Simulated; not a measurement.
# WSO (slab): what the fields show

```yaml
crystal:
  lattice:
    - [2.98855, 0.00000, 0.00000]
    - [-1.49427, 2.58816, 0.00000]
    - [0.00000, 0.00000, 23.11345]
  atoms:
    - { symbol: W, position: [0.00000, 0.00000, 0.26552] }
    - { symbol: O, position: [0.33333, 0.66667, 0.31612] }
    - { symbol: S, position: [0.33333, 0.66667, 0.19469] }
    - { symbol: W, position: [0.00000, 0.33333, 0.47705] }
    - { symbol: O, position: [0.33333, 0.00000, 0.42645] }
    - { symbol: S, position: [0.33333, 0.00000, 0.54788] }
```

These are results of DFT PBE+D3(BJ), scalar-relativistic, plane waves, PAW, not measurements.

Core electrons are frozen (PAW), and the valence fields are smoothed inside the atomic spheres.

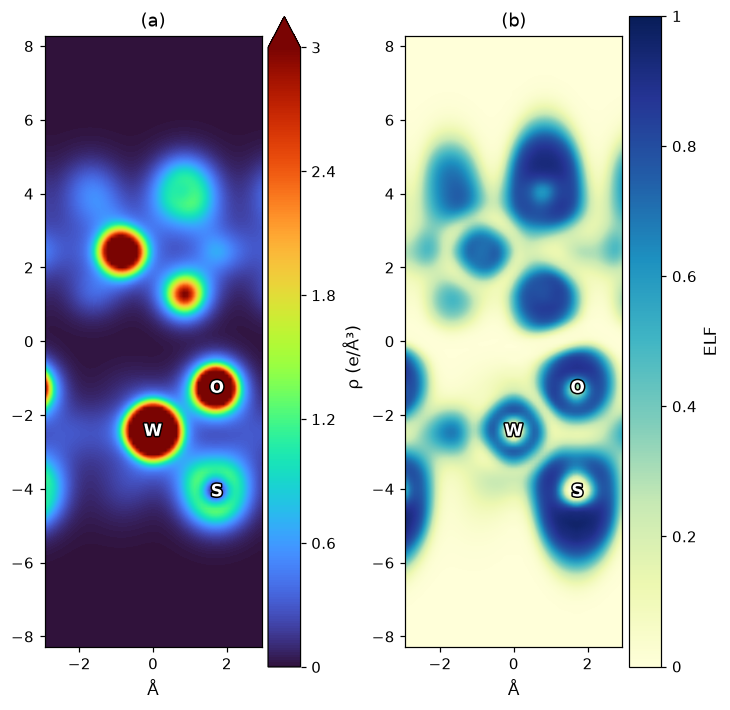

Figure 1. (a) valence pseudo-density; (b) electron localisation function on the (110) plane of the calculation cell, a cut from vacuum to vacuum.

**Interpret the plot.**

- Atoms in the plane: W, O and S.
- Atoms just off the plane (W, 0.5 Å away, O, 0.5 Å away and S, 0.5 Å away) can leave unmarked features too.
- W–O (2.08 Å): the density is about 0.74 e/Å³ at the midpoint; the ELF peaks at about 0.80 in the valence shell of O, 0.6 Å from its nucleus, and is about 0.20 at the midpoint.
- W–S (2.38 Å): ρ at the midpoint is about 0.67 e/Å³; the ELF peaks at about 0.85 in the valence shell of S, 0.8 Å from its nucleus, and is about 0.50 at the midpoint.
- The density dies away to nearly zero in the vacuum.
- The features right at W lie inside the PAW spheres, where the map follows smoothed inner orbitals and isn't to be read closely.

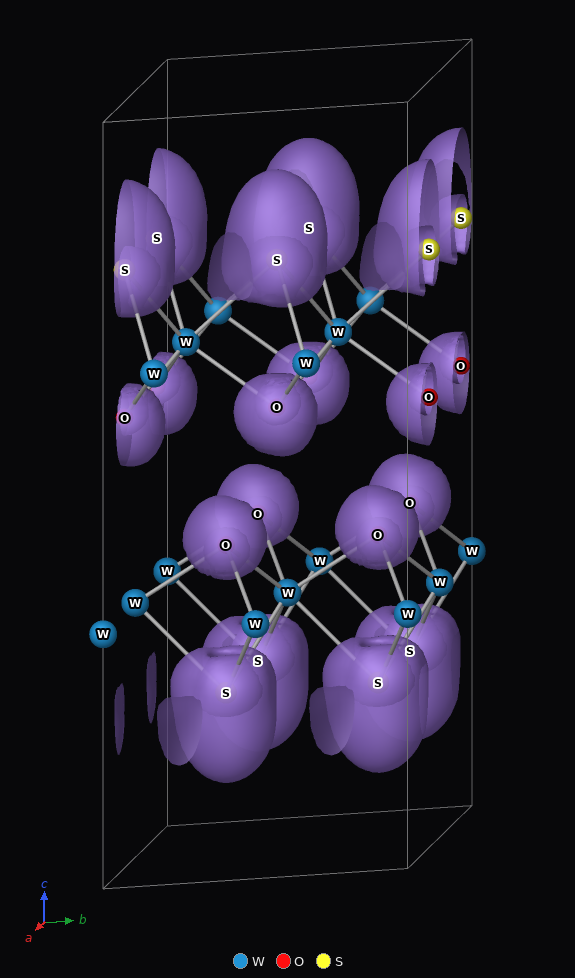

Figure 2. Isosurface of the ELF at 0.75 (purple), seen slightly off an axis. Only the valence region is drawn (cores and ρ < 0.01 e/Å³ removed). Sticks mark near contacts.

**Identify the bonds, lone pairs and shells in this picture.**

The ELF exceeds this value in two regions wrapped around O (the valence shell of each) and two regions wrapped around S (the valence shell of each), counted in one cell of 6 atoms. Counts are for one cell; the picture repeats the cell along the surface.

**Does the calculation give a band gap?**

It is gapped, with a Kohn–Sham gap of 1.3 eV on the k-point mesh, an upper bound to the gap of this method.

Run time: the PBE+D3(BJ) single point behind this (6 atoms in its input) took 24 s of wall time on one thread of Intel Xeon Platinum 8488C (Sapphire Rapids), with a peak memory of 0.53 GiB. Command: `dft run input.yaml --threads 1 --pin off --max-ram 3072MiB --backend cpu --events-out ev --progress --plain --runs-dir out`. The host was shared with other jobs. The program was a development build.
